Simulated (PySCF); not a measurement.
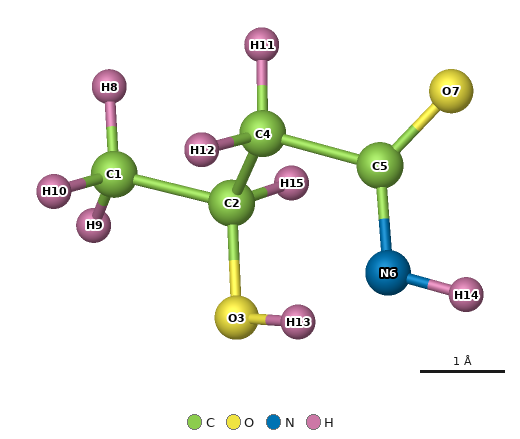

Fig. 1: The structure as given in the input (ball-and-stick view, seen at a tilt; atoms are numbered from 1 in the order of the input). Bond lengths as drawn: C–C 1.53 to 1.55 Å, C–H 1.09 to 1.11 Å, C–N 1.31 Å, C–O 1.25 to 1.40 Å, H–N 1.02 Å and H–O 1.02 Å.

## Geometry relaxation, with input and output: C4H8NO2 (charge −1)

C4H8NO2, charge −1, computed with PBE0-D3(BJ)/ma-def2-SVP geometry optimisation, gas phase (PySCF 2.14.0).

### Input
```
{"job": {"xc": "PBE0", "basis": "ma-def2-SVP", "d3": "d3bj", "grid": 1, "kind": "geom"}, "charge": -1, "multiplicity": 1}
C     -1.974850     0.806468     0.325278
C     -0.447406     0.669268     0.314722
O      0.072999     1.452592    -0.724448
C     -0.023703    -0.797344     0.175442
C      1.520423    -0.927787     0.121403
N      2.035594    -0.170191    -0.813692
O      2.094826    -1.697199     0.915947
H     -2.402263     0.252880     1.159490
H     -2.250948     1.855919     0.411892
H     -2.380696     0.419941    -0.607230
H     -0.402857    -1.385108     1.015097
H     -0.439292    -1.195808    -0.755092
H      0.949932     0.973707    -0.947327
H      3.054660    -0.225853    -0.827641
H     -0.063256     1.047870     1.285606
```

The first line tells a small driver script what to run in PySCF; the rest is the geometry in Å.

Hardware: 1 CPU thread, shared host.

Launch command:
```bash
OMP_NUM_THREADS=1 python <driver script> task.json out
```

### Log
```
step   0  E = -361.85184046  max force = 0.016943
step   1  E = -361.85406624  max force = 0.003964
step   2  E = -361.85435596  max force = 0.001743
step   3  E = -361.85463371  max force = 0.004911
step   4  E = -361.85471490  max force = 0.001613
step   5  E = -361.85474212  max force = 0.000490
step   6  E = -361.85475181  max force = 0.000467
step   7  E = -361.85476442  max force = 0.000176
optimisation converged
```

### Trajectory as extended XYZ (Å, eV, eV/Å), 8 frames, from step=0 to step=7
```
15
Properties=species:S:1:pos:R:3:forces:R:3 step=0 energy=-9846.49011
C    -1.9748    0.8065    0.3253    0.8712   0.0002   0.0920
C    -0.4474    0.6693    0.3147   -0.4487   0.1061  -0.4294
O     0.0730    1.4526   -0.7245   -0.3021  -0.0612   0.1063
C    -0.0237   -0.7973    0.1754    0.6224   0.3845   0.2510
C     1.5204   -0.9278    0.1214   -0.6418  -0.5293   0.3354
N     2.0356   -0.1702   -0.8137    0.4301   0.6350  -0.7531
O     2.0948   -1.6972    0.9160    0.1497  -0.2464   0.2595
H    -2.4023    0.2529    1.1595   -0.2464  -0.2273   0.3623
H    -2.2510    1.8559    0.4119   -0.1619   0.4370   0.0408
H    -2.3807    0.4199   -0.6072   -0.1973  -0.1680  -0.4122
H    -0.4029   -1.3851    1.0151   -0.0713  -0.1576   0.2130
H    -0.4393   -1.1958   -0.7551   -0.1627  -0.1146  -0.2812
H     0.9499    0.9737   -0.9473    0.1555   0.0925  -0.1036
H     3.0547   -0.2258   -0.8276   -0.0185  -0.0978   0.1352
H    -0.0633    1.0479    1.2856    0.0217  -0.0531   0.1840
15
Properties=species:S:1:pos:R:3:forces:R:3 step=1 energy=-9846.55068
C    -1.9577    0.8307    0.3671   -0.1237   0.0232  -0.0655
C    -0.4503    0.6981    0.2475    0.1250  -0.0996   0.0988
O    -0.0291    1.3716   -0.9014    0.2038  -0.0225  -0.0413
C    -0.0026   -0.7685    0.2355   -0.0959  -0.0702  -0.1225
C     1.5172   -0.9648    0.1045    0.1440   0.0834   0.1241
N     2.0742   -0.1582   -0.7891   -0.1269   0.0827   0.0037
O     2.0746   -1.8241    0.8265   -0.0811  -0.0198  -0.0733
H    -2.3521    0.2873    1.2431    0.0544   0.0311  -0.0138
H    -2.2495    1.8917    0.4511    0.0122  -0.0374  -0.0124
H    -2.4331    0.4236   -0.5428   -0.0027   0.0026   0.0563
H    -0.3393   -1.2845    1.1494    0.0170   0.0256  -0.0231
H    -0.4865   -1.2607   -0.6323    0.0151  -0.0084   0.0817
H     0.8983    0.9780   -1.0755   -0.1249   0.0126   0.0571
H     3.0834   -0.3140   -0.7954   -0.0071  -0.0118  -0.0120
H     0.0040    1.1618    1.1583   -0.0092   0.0085  -0.0579
15
Properties=species:S:1:pos:R:3:forces:R:3 step=2 energy=-9846.55856
C    -1.9592    0.8324    0.3582   -0.0616  -0.0054  -0.0083
C    -0.4499    0.6957    0.2456    0.0336   0.0112   0.0603
O    -0.0188    1.3801   -0.8941    0.0362  -0.0319  -0.0209
C    -0.0036   -0.7697    0.2351   -0.0506  -0.0265  -0.0232
C     1.5167   -0.9667    0.1029    0.0384   0.0205  -0.0408
N     2.0762   -0.1358   -0.7674   -0.0592   0.0186   0.0896
O     2.0621   -1.8634    0.7859   -0.0182   0.0089  -0.0410
H    -2.3466    0.3135    1.2523    0.0249   0.0285  -0.0257
H    -2.2495    1.8954    0.4156    0.0166  -0.0331  -0.0084
H    -2.4408    0.4000   -0.5361    0.0085   0.0031   0.0354
H    -0.3342   -1.2785    1.1554    0.0079   0.0221  -0.0194
H    -0.4918   -1.2748   -0.6211    0.0178  -0.0049   0.0284
H     0.9066    0.9870   -1.0590    0.0056  -0.0076   0.0134
H     3.0830   -0.3044   -0.7876    0.0054  -0.0048  -0.0193
H    -0.0021    1.1574    1.1596   -0.0053   0.0014  -0.0202
15
Properties=species:S:1:pos:R:3:forces:R:3 step=3 energy=-9846.56612
C    -1.9408    0.8707    0.3991    0.0719  -0.0322   0.0167
C    -0.4368    0.7077    0.2284   -0.1309   0.0678   0.0284
O    -0.0427    1.3508   -0.9485    0.0890  -0.0790  -0.0260
C    -0.0121   -0.7611    0.2571    0.0929   0.0149   0.0864
C     1.4958   -1.0097    0.0594   -0.1259  -0.0118  -0.2525
N     2.0787   -0.1111   -0.7223   -0.0281   0.0490   0.1044
O     1.9948   -2.0278    0.5874    0.0615   0.0176   0.0724
H    -2.2795    0.4247    1.3491   -0.0246   0.0036  -0.0058
H    -2.2169    1.9375    0.3926    0.0071   0.0048  -0.0026
H    -2.4735    0.3777   -0.4309   -0.0011  -0.0087  -0.0081
H    -0.3001   -1.2209    1.2158   -0.0207  -0.0072   0.0247
H    -0.5476   -1.3127   -0.5373   -0.0102   0.0010  -0.0453
H     0.8971    0.9826   -1.0859   -0.0227  -0.0068  -0.0094
H     3.0667   -0.3453   -0.8247    0.0243  -0.0162  -0.0113
H     0.0510    1.1973    1.1041    0.0176   0.0033   0.0280
15
Properties=species:S:1:pos:R:3:forces:R:3 step=4 energy=-9846.56833
C    -1.9511    0.8442    0.3974    0.0277   0.0031   0.0114
C    -0.4462    0.7011    0.2339   -0.0313   0.0087  -0.0228
O    -0.0533    1.3471   -0.9421   -0.0209  -0.0240  -0.0039
C    -0.0019   -0.7634    0.2570    0.0027   0.0328   0.0537
C     1.5070   -0.9867    0.0554   -0.0010  -0.0247  -0.0829
N     2.0775   -0.0801   -0.7253   -0.0140   0.0139   0.0315
O     2.0294   -1.9868    0.5966    0.0147   0.0033   0.0192
H    -2.2923    0.3991    1.3466   -0.0118  -0.0045   0.0047
H    -2.2378    1.9082    0.3850   -0.0048   0.0037  -0.0016
H    -2.4741    0.3428   -0.4338    0.0034  -0.0064  -0.0101
H    -0.2866   -1.2322    1.2128    0.0039  -0.0097   0.0080
H    -0.5309   -1.3143   -0.5433   -0.0026   0.0065  -0.0202
H     0.8886    0.9842   -1.0816    0.0248  -0.0019  -0.0054
H     3.0689   -0.3007   -0.8271    0.0037  -0.0021   0.0017
H     0.0341    1.1943    1.1125    0.0057   0.0012   0.0165
15
Properties=species:S:1:pos:R:3:forces:R:3 step=5 energy=-9846.56907
C    -1.9648    0.8076    0.4026   -0.0068   0.0203  -0.0002
C    -0.4594    0.6940    0.2300    0.0141  -0.0223   0.0027
O    -0.0903    1.3276   -0.9601    0.0184  -0.0057  -0.0009
C     0.0165   -0.7603    0.2679   -0.0197   0.0146  -0.0059
C     1.5266   -0.9579    0.0490    0.0233  -0.0145   0.0252
N     2.0808   -0.0315   -0.7189   -0.0208   0.0190  -0.0204
O     2.0682   -1.9551    0.5772   -0.0049  -0.0091  -0.0024
H    -2.2948    0.3677    1.3583    0.0044  -0.0055   0.0025
H    -2.2718    1.8659    0.3786   -0.0102  -0.0014  -0.0012
H    -2.4819    0.2869   -0.4206    0.0047  -0.0039  -0.0035
H    -0.2482   -1.2270    1.2307    0.0067  -0.0011   0.0006
H    -0.5104   -1.3282   -0.5230    0.0046   0.0003   0.0038
H     0.8639    0.9922   -1.0938   -0.0111   0.0068   0.0019
H     3.0739   -0.2394   -0.8315    0.0002   0.0020   0.0042
H     0.0186    1.2097    1.0977   -0.0029   0.0003  -0.0063
15
Properties=species:S:1:pos:R:3:forces:R:3 step=6 energy=-9846.56934
C    -1.9739    0.7860    0.3965   -0.0112   0.0115  -0.0012
C    -0.4668    0.6904    0.2288    0.0190  -0.0128   0.0009
O    -0.1022    1.3233   -0.9630    0.0028   0.0036  -0.0018
C     0.0261   -0.7578    0.2735   -0.0112  -0.0005  -0.0112
C     1.5381   -0.9408    0.0526    0.0127  -0.0022   0.0240
N     2.0819   -0.0068   -0.7136    0.0008   0.0033  -0.0127
O     2.0894   -1.9345    0.5773   -0.0076  -0.0007  -0.0043
H    -2.3013    0.3444    1.3525    0.0044  -0.0029  -0.0010
H    -2.2953    1.8400    0.3679   -0.0054  -0.0019  -0.0006
H    -2.4810    0.2557   -0.4271    0.0040  -0.0010   0.0013
H    -0.2313   -1.2238    1.2387    0.0020   0.0016  -0.0022
H    -0.4947   -1.3352   -0.5144    0.0021  -0.0029   0.0071
H     0.8564    0.9990   -1.0934   -0.0085   0.0034   0.0051
H     3.0771   -0.2040   -0.8276   -0.0015   0.0012   0.0012
H     0.0026    1.2156    1.0954   -0.0023   0.0003  -0.0046
15
Properties=species:S:1:pos:R:3:forces:R:3 step=7 energy=-9846.56968
C    -1.9845    0.7627    0.3840   -0.0027   0.0004  -0.0013
C    -0.4752    0.6867    0.2235    0.0022  -0.0023   0.0015
O    -0.1142    1.3171   -0.9707    0.0006   0.0043   0.0020
C     0.0362   -0.7544    0.2799    0.0018  -0.0052  -0.0087
C     1.5509   -0.9214    0.0636   -0.0009   0.0038   0.0091
N     2.0869    0.0182   -0.7017    0.0032  -0.0033  -0.0008
O     2.1101   -1.9100    0.5896   -0.0030   0.0037  -0.0031
H    -2.3095    0.3181    1.3394    0.0011   0.0006  -0.0017
H    -2.3218    1.8115    0.3510   -0.0003  -0.0009  -0.0004
H    -2.4791    0.2226   -0.4408    0.0005  -0.0004   0.0025
H    -0.2166   -1.2165    1.2483   -0.0021   0.0028  -0.0012
H    -0.4756   -1.3451   -0.5040    0.0007  -0.0036   0.0038
H     0.8494    1.0066   -1.0935   -0.0006  -0.0015  -0.0008
H     3.0844   -0.1687   -0.8129   -0.0008   0.0002  -0.0001
H    -0.0167    1.2238    1.0885    0.0001   0.0012  -0.0007
```

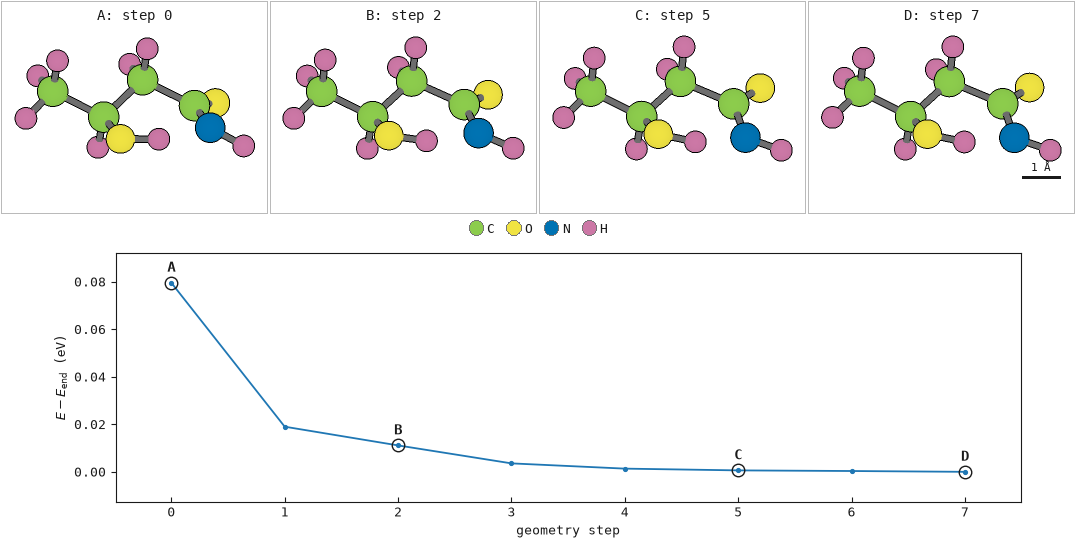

Fig. 2: Frames of the relaxation (ball-and-stick view, seen at a tilt) above the curves, on which the letters mark them (steps are counted from 0).

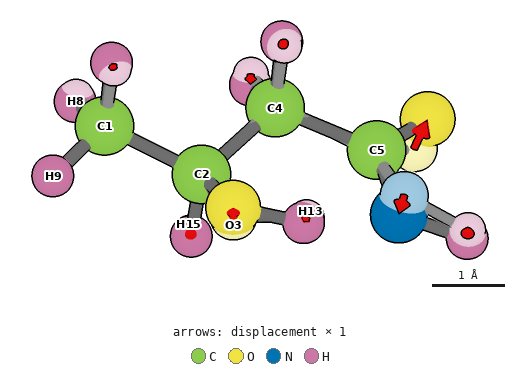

Fig. 3: Start (faint) and end (solid) with the displacements as red arrows, at true length (ball-and-stick view, seen at a tilt). The two geometries are laid on each other by the best rigid fit. The largest move after the best rigid fit is that of O7, 0.49 Å. By element the largest moves are O 0.49 Å, N 0.31 Å, H 0.20 Å, C 0.07 Å. Distances before and after: C5–N6 1.309 → 1.325 Å, C1–H10 1.088 → 1.103 Å, C1–C2 1.534 → 1.520 Å, C4–H12 1.094 → 1.107 Å. Among the angles that change: C2–C4–C5 111.0° → 115.2°, C5–N6–H14 111.8° → 109.2°, C4–C5–N6 111.6° → 113.7°. The energy falls by 0.080 eV in 7 geometry steps. Largest force component: 0.87 eV/Å at the start, 0.0091 eV/Å at the end. (Atoms are counted from 1 in the order of the input.)

### Key numbers

```csv
quantity,value
outcome,converged
total energy,−361.854764 hartree
point group,C1
wall time,54 s
peak memory,0.67 GiB
```

Hardware used: one thread of AMD EPYC 9R14. The machine was shared with other jobs.
